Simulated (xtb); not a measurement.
# CClF2 (chlorodifluoromethyl radical) at GFN2-xTB (GBSA acetone, surface grid normal)

Wanted: a structure relaxation of CClF2 (chlorodifluoromethyl radical). 

Program for the calculation: xtb 6.7.1 later snapshot.

2 further runs of the same task are left out: 2 set aside as unsound or not needed.

## 1. The system as given

The species is CClF2 (4 atoms), meant as a doublet with charge 0. SMILES: `F[C](F)Cl`. The shape was relaxed beforehand at GFN2-xTB. The run starts from this shape.

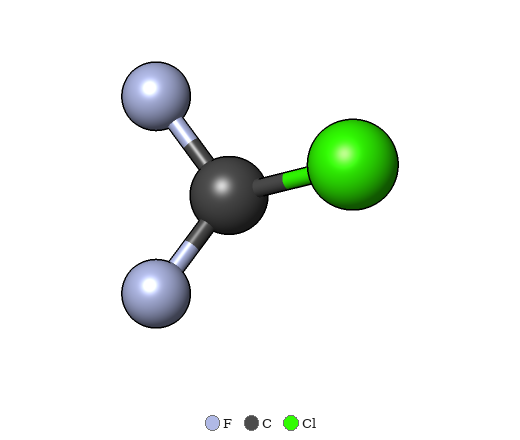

Viewed from a chosen angle; fluorine light blue, carbon dark grey, chlorine green.

## 2. A structure relaxation at GFN2-xTB (GBSA acetone, surface grid normal)

Contents of input.inp:

```
$gbsa
   gbsagrid=normal
$end
```

Contents of start.xyz:

```xyz
4

F      0.02410     0.16380     1.30871
C     -0.22193    -0.17027     0.04292
F      0.57479    -1.17565    -0.31596
Cl    -0.32137     1.12171    -1.05596
```

Command:

```sh
$ xtb start.xyz --uhf 1 -I input.inp --gfn 2 --gbsa acetone -o | tee out.txt
```

Output:

```text
* xtb version 6.7.1
[...]
      * Solvation model:               GBSA
        Solvent                        acetone
[...]
        Solvent mass                       5.8080E+01 g/mol
[...]
          :  # basis functions                  22          :
[...]
          :  # electrons                        25          :
[...]
          :  Hamiltonian                  GFN2-xTB          :
[...]
          :  net charge                          0          :
          :  unpaired electrons                  1          :
[...]
   *** convergence criteria satisfied after 11 iterations ***
[...]
   *** GEOMETRY OPTIMIZATION CONVERGED AFTER 3 ITERATIONS ***
[...]
   *** convergence criteria satisfied after 3 iterations ***
[...]
         ::                     SUMMARY                     ::
         :::::::::::::::::::::::::::::::::::::::::::::::::::::
         :: total energy             -16.072261105002 Eh    ::
         :: w/o Gsasa/hb/shift       -16.071425537597 Eh    ::
         :: gradient norm              0.000696559135 Eh/a0 ::
         :: HOMO-LUMO gap              5.668930659889 eV    ::
         ::.................................................::
         :: SCC energy               -16.101857658650 Eh    ::
         :: -> isotropic ES            0.019118991662 Eh    ::
         :: -> anisotropic ES          0.001892773518 Eh    ::
         :: -> anisotropic XC         -0.008652281103 Eh    ::
         :: -> dispersion             -0.001574197137 Eh    ::
         :: -> Gsolv                  -0.001629168061 Eh    ::
         ::    -> Gelec               -0.000793600656 Eh    ::
         ::    -> Gsasa               -0.004851118410 Eh    ::
         ::    -> Ghb                  0.000000000000 Eh    ::
         ::    -> Gshift               0.004015551005 Eh    ::
[...]
        13        1.0000           -0.3875272             -10.5452 (HOMO)
        14                         -0.1791978              -4.8762 (LUMO)
[...]
     #   Z          covCN         q      C6AA      α(0)
     1   9          0.807    -0.153    10.755     3.874
     2   6          2.460     0.310    21.991     7.654
     3   9          0.807    -0.153    10.755     3.874
     4  17          0.935    -0.005    99.354    15.249
[...]
     #   Z sym  total        # sym  WBO       # sym  WBO       # sym  WBO
 ---------------------------------------------------------------------------
     1   9      1.192 --     2      1.057
     2   6      3.290 --     4      1.176     3      1.057     1      1.057
     3   9      1.192 --     2      1.057
     4  17      1.328 --     2      1.176
 ---------------------------------------------------------------------------
[...]
molecular dipole:
                 x           y           z       tot (Debye)
 q only:       -0.302       0.181      -0.252
   full:       -0.223       0.382      -0.391       1.500
molecular quadrupole (traceless):
[...]
          | TOTAL ENERGY              -16.072261105002 Eh   |
          | GRADIENT NORM               0.000696559135 Eh/α |
          | HOMO-LUMO GAP               5.668930659889 eV   |
           -------------------------------------------------
[...]
```

Standard error:

```text
normal termination of xtb
```

Run time: 0.038 s. Hardware: 1 thread of Arm Neoverse N1, shared host.

Steps, from the record of the run:

```csv
step,energy from the first frame kept (eV)
0,0.0000
1,-0.0002
2,-0.0003
```

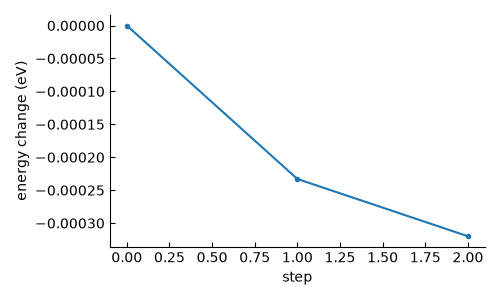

Energy along the run.

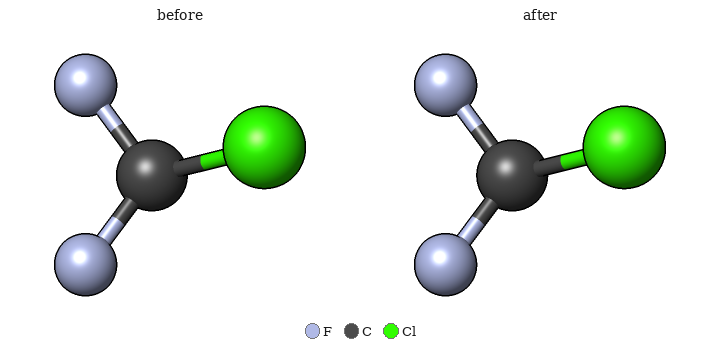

Before and after, at one scale.

After the run. Bond lengths: F1–C2 1.334 Å, C2–F3 1.334 Å, C2–Cl4 1.697 Å. Angles: F1–C2–F3 109.3°, F1–C2–Cl4 115.7°, F3–C2–Cl4 115.7°.

## 3. What came out

At GFN2-xTB (GBSA acetone, surface grid normal):

```
                      quantity         value
       total energy at the end  -16.07226 Eh
                 dipole moment        1.50 D
   HOMO energy (partly filled)     -10.55 eV
                   LUMO energy      -4.88 eV
             dispersion energy  -4.13 kJ/mol
    solvent term in the energy   -4.3 kJ/mol
mean polarisability (D4 model)    30.7 bohr³
```

**Reading.** At the final geometry: Bond lengths: F1–C2 1.334 Å, C2–F3 1.334 Å, C2–Cl4 1.697 Å. Angles: F1–C2–F3 109.3°, F1–C2–Cl4 115.7°, F3–C2–Cl4 115.7°. The optimisation took 3 steps and changed the energy by -0.000 eV.
